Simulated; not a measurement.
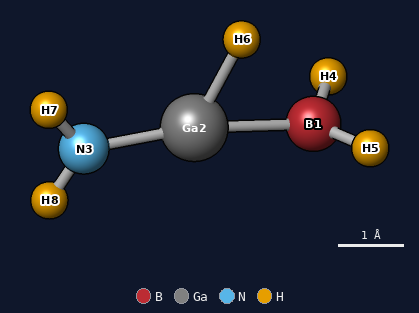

Fig. 1: The starting structure (ball-and-stick view, seen at a tilt; atoms are numbered from 1 in the order of the input). Sticks mark near contacts. Bond lengths as drawn: B–Ga 1.97 Å, B–H 1.20 Å, Ga–H 1.67 Å, Ga–N 1.80 Å and H–N 1.01 Å.

## Molecular dynamics of GaBNH5 (part 1 of 3)

- system: GaBNH5
- method: RKS B3LYP-D4/def2-SVP

It belongs to a series of runs on one base structure; here: dynamics from the highest image of the converged band. Figures and captions count atoms from 1; the log counts them from 0 in places.

**Input file**
```yaml
crystal:
  periodic: [false, false, false]
  atoms:
    - { symbol: B, position_ang: [-0.87114, 0.988935, -1.275871] }
    - { symbol: Ga, position_ang: [0.12908, -0.113447, 0.017074] }
    - { symbol: "N", position_ang: [1.210957, -1.218745, 0.935976] }
    - { symbol: H, position_ang: [-1.942513, 0.582935, -1.64806] }
    - { symbol: H, position_ang: [-0.586461, 2.156704, -1.350699] }
    - { symbol: H, position_ang: [-1.036426, 0.73368, 0.866753] }
    - { symbol: H, position_ang: [1.146366, -1.35912, 1.938372] }
    - { symbol: H, position_ang: [1.950127, -1.770952, 0.516446] }
basis:
  gaussian: { orbitals: def2-SVP }
hamiltonian:
  xc: b3lyp
  dispersion: d4
md:
  timestep: 0.5
  n_steps: 200
  ensemble: nve
  temperature: 100.0
  initial_velocities: maxwell_boltzmann
  seed: 9338
```

Hardware: 2 threads of Arm Neoverse V1, 24 GiB of memory available, shared host.

Launched with:
```bash
dft run input.yaml --threads 2 --pin off --max-ram 3072MiB --backend cpu --events-out ev --progress --plain --runs-dir out
```

**The program's output**
```
Engine: dft, aarch64-unknown-linux-gnu
Functional definition: B3LYP
  parameter a0 = 0.2
  parameter ax = 0.72
  parameter ac = 0.81
  exchange = (1 - a0 - ax)*slater_x + ax*b88_x + a0*exact_x
  correlation = (1 - ac)*vwn_rpa_c + ac*lyp_c
935 factors; integrals over basis functions are off by at most 6.2e-4 eV
mean field evaluation 1: about -54609.3799 eV, gradient 6.3e1 eV
mean field evaluation 2: about -54587.4628 eV, gradient 1.1e2 eV
mean field evaluation 4: about -54617.4772 eV, gradient 7.7e0 eV
mean field evaluation 8: about -54617.6568 eV, gradient 5.4e-1 eV
mean field evaluation 16: about -54617.6573 eV, gradient 1.9e-5 eV
mean field -54617.65730562 eV, -2007.1618848036 hartree, gradient 1.9e-5 eV, S^2 0.000000; 0 other end points of the search recorded, 0 dependent functions left out
the calculation of the forces begins
reference -54617.65755430 eV, -2007.1618939427 hartree; 24, 24 occupied and 61, 61 virtual orbitals, 935 factors
md step     0: t =     0.00 fs  T =   100.0 K  F+E_penalty+E_count = -54617.85268887 eV  E_kin = 0.077556 eV  conserved = -54617.77513287 eV  (26 SCF iters)
these checks for a lower state are left out or cut short: starts, cluster_reference, orbital_swaps, neighbouring_geometries, increment
935 factors; integrals over basis functions are off by at most 6.3e-4 eV
mean field -54617.65571120 eV, -2007.1618262100 hartree, gradient 1.0e-5 eV, S^2 0.000000; 0 other end points of the search recorded, 0 dependent functions left out
the calculation of the forces begins
reference -54617.65595958 eV, -2007.1618353379 hartree; 24, 24 occupied and 61, 61 virtual orbitals, 935 factors
md step     1: t =     0.50 fs  T =    98.0 K  F+E_penalty+E_count = -54617.85112242 eV  E_kin = 0.076018 eV  conserved = -54617.77510426 eV  (26 SCF iters)
[... from here on the SCF iterations and repeated set-up lines of each step are left out, up to the last step ...]
md step     2: t =     1.00 fs  T =    92.6 K  F+E_penalty+E_count = -54617.84685409 eV  E_kin = 0.071826 eV  conserved = -54617.77502812 eV  (26 SCF iters)
md step     3: t =     1.50 fs  T =    85.3 K  F+E_penalty+E_count = -54617.84107061 eV  E_kin = 0.066139 eV  conserved = -54617.77493159 eV  (25 SCF iters)
md step     4: t =     2.00 fs  T =    77.9 K  F+E_penalty+E_count = -54617.83527182 eV  E_kin = 0.060421 eV  conserved = -54617.77485074 eV  (25 SCF iters)
md step     5: t =     2.50 fs  T =    72.1 K  F+E_penalty+E_count = -54617.83071439 eV  E_kin = 0.055900 eV  conserved = -54617.77481419 eV  (25 SCF iters)
md step     6: t =     3.00 fs  T =    68.5 K  F+E_penalty+E_count = -54617.82797191 eV  E_kin = 0.053142 eV  conserved = -54617.77482985 eV  (24 SCF iters)
md step     7: t =     3.50 fs  T =    67.0 K  F+E_penalty+E_count = -54617.82681116 eV  E_kin = 0.051928 eV  conserved = -54617.77488271 eV  (25 SCF iters)
md step     8: t =     4.00 fs  T =    66.4 K  F+E_penalty+E_count = -54617.82641990 eV  E_kin = 0.051476 eV  conserved = -54617.77494419 eV  (25 SCF iters)
md step     9: t =     4.50 fs  T =    65.6 K  F+E_penalty+E_count = -54617.82584480 eV  E_kin = 0.050858 eV  conserved = -54617.77498688 eV  (25 SCF iters)
md step    10: t =     5.00 fs  T =    63.7 K  F+E_penalty+E_count = -54617.82441617 eV  E_kin = 0.049420 eV  conserved = -54617.77499600 eV  (25 SCF iters)
md step    11: t =     5.50 fs  T =    60.6 K  F+E_penalty+E_count = -54617.82198146 eV  E_kin = 0.047008 eV  conserved = -54617.77497301 eV  (25 SCF iters)
md step    12: t =     6.00 fs  T =    56.7 K  F+E_penalty+E_count = -54617.81888788 eV  E_kin = 0.043956 eV  conserved = -54617.77493185 eV  (25 SCF iters)
md step    13: t =     6.50 fs  T =    52.7 K  F+E_penalty+E_count = -54617.81576876 eV  E_kin = 0.040877 eV  conserved = -54617.77489132 eV  (25 SCF iters)
md step    14: t =     7.00 fs  T =    49.5 K  F+E_penalty+E_count = -54617.81325085 eV  E_kin = 0.038384 eV  conserved = -54617.77486733 eV  (25 SCF iters)
md step    15: t =     7.50 fs  T =    47.5 K  F+E_penalty+E_count = -54617.81170521 eV  E_kin = 0.036838 eV  conserved = -54617.77486733 eV  (25 SCF iters)
md step    16: t =     8.00 fs  T =    46.7 K  F+E_penalty+E_count = -54617.81113097 eV  E_kin = 0.036243 eV  conserved = -54617.77488806 eV  (25 SCF iters)
md step    17: t =     8.50 fs  T =    46.8 K  F+E_penalty+E_count = -54617.81120715 eV  E_kin = 0.036290 eV  conserved = -54617.77491715 eV  (24 SCF iters)
md step    18: t =     9.00 fs  T =    47.1 K  F+E_penalty+E_count = -54617.81148610 eV  E_kin = 0.036548 eV  conserved = -54617.77493845 eV  (24 SCF iters)
md step    19: t =     9.50 fs  T =    47.3 K  F+E_penalty+E_count = -54617.81164365 eV  E_kin = 0.036704 eV  conserved = -54617.77493969 eV  (25 SCF iters)
md step    20: t =    10.00 fs  T =    47.4 K  F+E_penalty+E_count = -54617.81166535 eV  E_kin = 0.036746 eV  conserved = -54617.77491972 eV  (28 SCF iters)
md step    21: t =    10.50 fs  T =    47.7 K  F+E_penalty+E_count = -54617.81185950 eV  E_kin = 0.036969 eV  conserved = -54617.77489098 eV  (25 SCF iters)
md step    22: t =    11.00 fs  T =    48.7 K  F+E_penalty+E_count = -54617.81266295 eV  E_kin = 0.037789 eV  conserved = -54617.77487424 eV  (25 SCF iters)
md step    23: t =    11.50 fs  T =    50.8 K  F+E_penalty+E_count = -54617.81432343 eV  E_kin = 0.039437 eV  conserved = -54617.77488688 eV  (24 SCF iters)
md step    24: t =    12.00 fs  T =    53.8 K  F+E_penalty+E_count = -54617.81663697 eV  E_kin = 0.041706 eV  conserved = -54617.77493141 eV  (25 SCF iters)
md step    25: t =    12.50 fs  T =    56.6 K  F+E_penalty+E_count = -54617.81891471 eV  E_kin = 0.043923 eV  conserved = -54617.77499145 eV  (25 SCF iters)
md step    26: t =    13.00 fs  T =    58.3 K  F+E_penalty+E_count = -54617.82023398 eV  E_kin = 0.045195 eV  conserved = -54617.77503938 eV  (25 SCF iters)
md step    27: t =    13.50 fs  T =    57.8 K  F+E_penalty+E_count = -54617.81986129 eV  E_kin = 0.044811 eV  conserved = -54617.77505039 eV  (25 SCF iters)
md step    28: t =    14.00 fs  T =    55.0 K  F+E_penalty+E_count = -54617.81763294 eV  E_kin = 0.042618 eV  conserved = -54617.77501498 eV  (25 SCF iters)
md step    29: t =    14.50 fs  T =    50.5 K  F+E_penalty+E_count = -54617.81410333 eV  E_kin = 0.039160 eV  conserved = -54617.77494332 eV  (25 SCF iters)
md step    30: t =    15.00 fs  T =    45.8 K  F+E_penalty+E_count = -54617.81039123 eV  E_kin = 0.035531 eV  conserved = -54617.77486001 eV  (25 SCF iters)
md step    31: t =    15.50 fs  T =    42.6 K  F+E_penalty+E_count = -54617.80779643 eV  E_kin = 0.033002 eV  conserved = -54617.77479447 eV  (24 SCF iters)
md step    32: t =    16.00 fs  T =    42.0 K  F+E_penalty+E_count = -54617.80734300 eV  E_kin = 0.032574 eV  conserved = -54617.77476945 eV  (24 SCF iters)
md step    33: t =    16.50 fs  T =    44.7 K  F+E_penalty+E_count = -54617.80942235 eV  E_kin = 0.034629 eV  conserved = -54617.77479348 eV  (24 SCF iters)
md step    34: t =    17.00 fs  T =    50.0 K  F+E_penalty+E_count = -54617.81365842 eV  E_kin = 0.038800 eV  conserved = -54617.77485828 eV  (23 SCF iters)
md step    35: t =    17.50 fs  T =    56.9 K  F+E_penalty+E_count = -54617.81903642 eV  E_kin = 0.044095 eV  conserved = -54617.77494167 eV  (23 SCF iters)
md step    36: t =    18.00 fs  T =    63.5 K  F+E_penalty+E_count = -54617.82425051 eV  E_kin = 0.049236 eV  conserved = -54617.77501491 eV  (23 SCF iters)
md step    37: t =    18.50 fs  T =    68.5 K  F+E_penalty+E_count = -54617.82815408 eV  E_kin = 0.053102 eV  conserved = -54617.77505257 eV  (24 SCF iters)
md step    38: t =    19.00 fs  T =    71.1 K  F+E_penalty+E_count = -54617.83015580 eV  E_kin = 0.055113 eV  conserved = -54617.77504232 eV  (25 SCF iters)
md step    39: t =    19.50 fs  T =    71.5 K  F+E_penalty+E_count = -54617.83040969 eV  E_kin = 0.055419 eV  conserved = -54617.77499063 eV  (25 SCF iters)
md step    40: t =    20.00 fs  T =    70.6 K  F+E_penalty+E_count = -54617.82971263 eV  E_kin = 0.054792 eV  conserved = -54617.77492093 eV  (25 SCF iters)
md step    41: t =    20.50 fs  T =    70.0 K  F+E_penalty+E_count = -54617.82914131 eV  E_kin = 0.054278 eV  conserved = -54617.77486338 eV  (25 SCF iters)
md step    42: t =    21.00 fs  T =    70.6 K  F+E_penalty+E_count = -54617.82958759 eV  E_kin = 0.054747 eV  conserved = -54617.77484052 eV  (25 SCF iters)
md step    43: t =    21.50 fs  T =    72.9 K  F+E_penalty+E_count = -54617.83141165 eV  E_kin = 0.056555 eV  conserved = -54617.77485665 eV  (28 SCF iters)
md step    44: t =    22.00 fs  T =    76.7 K  F+E_penalty+E_count = -54617.83437291 eV  E_kin = 0.059475 eV  conserved = -54617.77489748 eV  (24 SCF iters)
md step    45: t =    22.50 fs  T =    81.1 K  F+E_penalty+E_count = -54617.83784566 eV  E_kin = 0.062906 eV  conserved = -54617.77493962 eV  (24 SCF iters)
md step    46: t =    23.00 fs  T =    85.4 K  F+E_penalty+E_count = -54617.84117676 eV  E_kin = 0.066213 eV  conserved = -54617.77496352 eV  (23 SCF iters)
md step    47: t =    23.50 fs  T =    89.0 K  F+E_penalty+E_count = -54617.84398954 eV  E_kin = 0.069028 eV  conserved = -54617.77496176 eV  (23 SCF iters)
md step    48: t =    24.00 fs  T =    92.0 K  F+E_penalty+E_count = -54617.84630188 eV  E_kin = 0.071361 eV  conserved = -54617.77494063 eV  (24 SCF iters)
md step    49: t =    24.50 fs  T =    94.8 K  F+E_penalty+E_count = -54617.84843885 eV  E_kin = 0.073525 eV  conserved = -54617.77491376 eV  (24 SCF iters)
md step    50: t =    25.00 fs  T =    97.9 K  F+E_penalty+E_count = -54617.85082261 eV  E_kin = 0.075928 eV  conserved = -54617.77489506 eV  (24 SCF iters)
md step    51: t =    25.50 fs  T =   101.7 K  F+E_penalty+E_count = -54617.85375300 eV  E_kin = 0.078860 eV  conserved = -54617.77489285 eV  (24 SCF iters)
md step    52: t =    26.00 fs  T =   106.2 K  F+E_penalty+E_count = -54617.85727483 eV  E_kin = 0.082368 eV  conserved = -54617.77490682 eV  (25 SCF iters)
md step    53: t =    26.50 fs  T =   111.2 K  F+E_penalty+E_count = -54617.86118004 eV  E_kin = 0.086251 eV  conserved = -54617.77492860 eV  (25 SCF iters)
md step    54: t =    27.00 fs  T =   116.3 K  F+E_penalty+E_count = -54617.86513841 eV  E_kin = 0.090193 eV  conserved = -54617.77494498 eV  (25 SCF iters)
md step    55: t =    27.50 fs  T =   121.2 K  F+E_penalty+E_count = -54617.86890515 eV  E_kin = 0.093962 eV  conserved = -54617.77494320 eV  (25 SCF iters)
md step    56: t =    28.00 fs  T =   125.8 K  F+E_penalty+E_count = -54617.87251964 eV  E_kin = 0.097603 eV  conserved = -54617.77491699 eV  (25 SCF iters)
md step    57: t =    28.50 fs  T =   130.9 K  F+E_penalty+E_count = -54617.87639943 eV  E_kin = 0.101528 eV  conserved = -54617.77487167 eV  (25 SCF iters)
md step    58: t =    29.00 fs  T =   137.2 K  F+E_penalty+E_count = -54617.88125546 eV  E_kin = 0.106431 eV  conserved = -54617.77482410 eV  (25 SCF iters)
md step    59: t =    29.50 fs  T =   145.7 K  F+E_penalty+E_count = -54617.88782749 eV  E_kin = 0.113031 eV  conserved = -54617.77479680 eV  (25 SCF iters)
md step    60: t =    30.00 fs  T =   157.0 K  F+E_penalty+E_count = -54617.89653551 eV  E_kin = 0.121729 eV  conserved = -54617.77480682 eV  (25 SCF iters)
md step    61: t =    30.50 fs  T =   170.7 K  F+E_penalty+E_count = -54617.90721946 eV  E_kin = 0.132364 eV  conserved = -54617.77485512 eV  (25 SCF iters, 3 dispersion substeps)
md step    62: t =    31.00 fs  T =   185.9 K  F+E_penalty+E_count = -54617.91912746 eV  E_kin = 0.144204 eV  conserved = -54617.77492356 eV  (25 SCF iters, 3 dispersion substeps)
md step    63: t =    31.50 fs  T =   201.4 K  F+E_penalty+E_count = -54617.93119645 eV  E_kin = 0.156214 eV  conserved = -54617.77498245 eV  (31 SCF iters, 3 dispersion substeps)
md step    64: t =    32.00 fs  T =   216.0 K  F+E_penalty+E_count = -54617.94251050 eV  E_kin = 0.167506 eV  conserved = -54617.77500438 eV  (31 SCF iters, 3 dispersion substeps)
md step    65: t =    32.50 fs  T =   229.2 K  F+E_penalty+E_count = -54617.95272650 eV  E_kin = 0.177750 eV  conserved = -54617.77497634 eV  (31 SCF iters, 3 dispersion substeps)
md step    66: t =    33.00 fs  T =   241.6 K  F+E_penalty+E_count = -54617.96228034 eV  E_kin = 0.187376 eV  conserved = -54617.77490457 eV  (27 SCF iters, 3 dispersion substeps)
md step    67: t =    33.50 fs  T =   254.6 K  F+E_penalty+E_count = -54617.97229939 eV  E_kin = 0.197491 eV  conserved = -54617.77480879 eV  (31 SCF iters, 3 dispersion substeps)
md step    68: t =    34.00 fs  T =   270.2 K  F+E_penalty+E_count = -54617.98428599 eV  E_kin = 0.209569 eV  conserved = -54617.77471686 eV  (31 SCF iters, 3 dispersion substeps)
md step    69: t =    34.50 fs  T =   290.2 K  F+E_penalty+E_count = -54617.99969395 eV  E_kin = 0.225042 eV  conserved = -54617.77465207 eV  (30 SCF iters, 3 dispersion substeps)
md step    70: t =    35.00 fs  T =   315.8 K  F+E_penalty+E_count = -54618.01955696 eV  E_kin = 0.244929 eV  conserved = -54617.77462843 eV  (30 SCF iters, 3 dispersion substeps)
md step    71: t =    35.50 fs  T =   347.7 K  F+E_penalty+E_count = -54618.04427135 eV  E_kin = 0.269624 eV  conserved = -54617.77464687 eV  (31 SCF iters, 3 dispersion substeps)
md step    72: t =    36.00 fs  T =   385.4 K  F+E_penalty+E_count = -54618.07358968 eV  E_kin = 0.298894 eV  conserved = -54617.77469582 eV  (31 SCF iters, 3 dispersion substeps)
md step    73: t =    36.50 fs  T =   428.2 K  F+E_penalty+E_count = -54618.10681349 eV  E_kin = 0.332057 eV  conserved = -54617.77475647 eV  (31 SCF iters, 3 dispersion substeps)
md step    74: t =    37.00 fs  T =   474.9 K  F+E_penalty+E_count = -54618.14310416 eV  E_kin = 0.368295 eV  conserved = -54617.77480920 eV  (31 SCF iters, 3 dispersion substeps)
md step    75: t =    37.50 fs  T =   524.7 K  F+E_penalty+E_count = -54618.18178561 eV  E_kin = 0.406941 eV  conserved = -54617.77484507 eV  (31 SCF iters, 3 dispersion substeps)
md step    76: t =    38.00 fs  T =   577.1 K  F+E_penalty+E_count = -54618.22248553 eV  E_kin = 0.447613 eV  conserved = -54617.77487265 eV  (30 SCF iters, 3 dispersion substeps)
md step    77: t =    38.50 fs  T =   631.9 K  F+E_penalty+E_count = -54618.26501527 eV  E_kin = 0.490097 eV  conserved = -54617.77491876 eV  (29 SCF iters, 3 dispersion substeps)
md step    78: t =    39.00 fs  T =   688.5 K  F+E_penalty+E_count = -54618.30897846 eV  E_kin = 0.533957 eV  conserved = -54617.77502108 eV  (30 SCF iters, 3 dispersion substeps)
md step    79: t =    39.50 fs  T =   745.2 K  F+E_penalty+E_count = -54618.35319051 eV  E_kin = 0.577979 eV  conserved = -54617.77521196 eV  (29 SCF iters, 3 dispersion substeps)
md step    80: t =    40.00 fs  T =   798.9 K  F+E_penalty+E_count = -54618.39507047 eV  E_kin = 0.619579 eV  conserved = -54617.77549145 eV  (30 SCF iters, 3 dispersion substeps)
md step    81: t =    40.50 fs  T =   844.8 K  F+E_penalty+E_count = -54618.43100835 eV  E_kin = 0.655210 eV  conserved = -54617.77579861 eV  (30 SCF iters, 3 dispersion substeps)
md step    82: t =    41.00 fs  T =   879.3 K  F+E_penalty+E_count = -54618.45799448 eV  E_kin = 0.681918 eV  conserved = -54617.77607623 eV  (29 SCF iters, 3 dispersion substeps)
md step    83: t =    41.50 fs  T =   898.7 K  F+E_penalty+E_count = -54618.47322992 eV  E_kin = 0.697032 eV  conserved = -54617.77619777 eV  (29 SCF iters, 3 dispersion substeps)
md step    84: t =    42.00 fs  T =   902.4 K  F+E_penalty+E_count = -54618.47592791 eV  E_kin = 0.699891 eV  conserved = -54617.77603642 eV  (28 SCF iters, 3 dispersion substeps)
md step    85: t =    42.50 fs  T =   894.9 K  F+E_penalty+E_count = -54618.46958184 eV  E_kin = 0.694028 eV  conserved = -54617.77555401 eV  (29 SCF iters, 3 dispersion substeps)
md step    86: t =    43.00 fs  T =   886.3 K  F+E_penalty+E_count = -54618.46228954 eV  E_kin = 0.687418 eV  conserved = -54617.77487203 eV  (30 SCF iters, 3 dispersion substeps)
md step    87: t =    43.50 fs  T =   890.3 K  F+E_penalty+E_count = -54618.46472804 eV  E_kin = 0.690449 eV  conserved = -54617.77427937 eV  (29 SCF iters, 3 dispersion substeps)
md step    88: t =    44.00 fs  T =   917.7 K  F+E_penalty+E_count = -54618.48586927 eV  E_kin = 0.711769 eV  conserved = -54617.77410034 eV  (28 SCF iters, 3 dispersion substeps)
md step    89: t =    44.50 fs  T =   972.0 K  F+E_penalty+E_count = -54618.52835391 eV  E_kin = 0.753875 eV  conserved = -54617.77447888 eV  (29 SCF iters, 3 dispersion substeps)
md step    90: t =    45.00 fs  T =  1046.0 K  F+E_penalty+E_count = -54618.58650693 eV  E_kin = 0.811242 eV  conserved = -54617.77526475 eV  (30 SCF iters, 3 dispersion substeps)
md step    91: t =    45.50 fs  T =  1124.9 K  F+E_penalty+E_count = -54618.64853269 eV  E_kin = 0.872414 eV  conserved = -54617.77611846 eV  (30 SCF iters, 3 dispersion substeps)
md step    92: t =    46.00 fs  T =  1192.3 K  F+E_penalty+E_count = -54618.70145834 eV  E_kin = 0.924730 eV  conserved = -54617.77672818 eV  (31 SCF iters, 3 dispersion substeps)
md step    93: t =    46.50 fs  T =  1236.3 K  F+E_penalty+E_count = -54618.73579155 eV  E_kin = 0.958839 eV  conserved = -54617.77695292 eV  (31 SCF iters, 3 dispersion substeps)
md step    94: t =    47.00 fs  T =  1251.9 K  F+E_penalty+E_count = -54618.74777060 eV  E_kin = 0.970946 eV  conserved = -54617.77682425 eV  (31 SCF iters, 3 dispersion substeps)
md step    95: t =    47.50 fs  T =  1241.1 K  F+E_penalty+E_count = -54618.73899341 eV  E_kin = 0.962525 eV  conserved = -54617.77646889 eV  (31 SCF iters, 3 dispersion substeps)
md step    96: t =    48.00 fs  T =  1210.1 K  F+E_penalty+E_count = -54618.71449979 eV  E_kin = 0.938475 eV  conserved = -54617.77602430 eV  (30 SCF iters, 3 dispersion substeps)
md step    97: t =    48.50 fs  T =  1167.2 K  F+E_penalty+E_count = -54618.68084200 eV  E_kin = 0.905242 eV  conserved = -54617.77560034 eV  (31 SCF iters, 3 dispersion substeps)
md step    98: t =    49.00 fs  T =  1120.9 K  F+E_penalty+E_count = -54618.64459484 eV  E_kin = 0.869323 eV  conserved = -54617.77527144 eV  (31 SCF iters, 3 dispersion substeps)
md step    99: t =    49.50 fs  T =  1077.9 K  F+E_penalty+E_count = -54618.61103897 eV  E_kin = 0.835978 eV  conserved = -54617.77506050 eV  (31 SCF iters, 3 dispersion substeps)
md step   100: t =    50.00 fs  T =  1042.7 K  F+E_penalty+E_count = -54618.58358842 eV  E_kin = 0.808641 eV  conserved = -54617.77494735 eV  (30 SCF iters, 3 dispersion substeps)
md step   101: t =    50.50 fs  T =  1017.5 K  F+E_penalty+E_count = -54618.56404496 eV  E_kin = 0.789151 eV  conserved = -54617.77489425 eV  (31 SCF iters, 3 dispersion substeps)
md step   102: t =    51.00 fs  T =  1003.6 K  F+E_penalty+E_count = -54618.55322523 eV  E_kin = 0.778355 eV  conserved = -54617.77486988 eV  (30 SCF iters, 3 dispersion substeps)
md step   103: t =    51.50 fs  T =  1001.4 K  F+E_penalty+E_count = -54618.55150505 eV  E_kin = 0.776639 eV  conserved = -54617.77486615 eV  (28 SCF iters, 3 dispersion substeps)
md step   104: t =    52.00 fs  T =  1011.0 K  F+E_penalty+E_count = -54618.55897722 eV  E_kin = 0.784076 eV  conserved = -54617.77490093 eV  (29 SCF iters, 3 dispersion substeps)
md step   105: t =    52.50 fs  T =  1031.7 K  F+E_penalty+E_count = -54618.57514273 eV  E_kin = 0.800130 eV  conserved = -54617.77501303 eV  (29 SCF iters, 3 dispersion substeps)
md step   106: t =    53.00 fs  T =  1061.2 K  F+E_penalty+E_count = -54618.59823565 eV  E_kin = 0.822987 eV  conserved = -54617.77524905 eV  (30 SCF iters, 3 dispersion substeps)
```

Run time: the B3LYP-D4/def2-SVP dynamics run behind this (8 atoms in its input) took 5.8 min (wall time) on 2 threads of Arm Neoverse V1. The machine was shared, and the program was a development build.
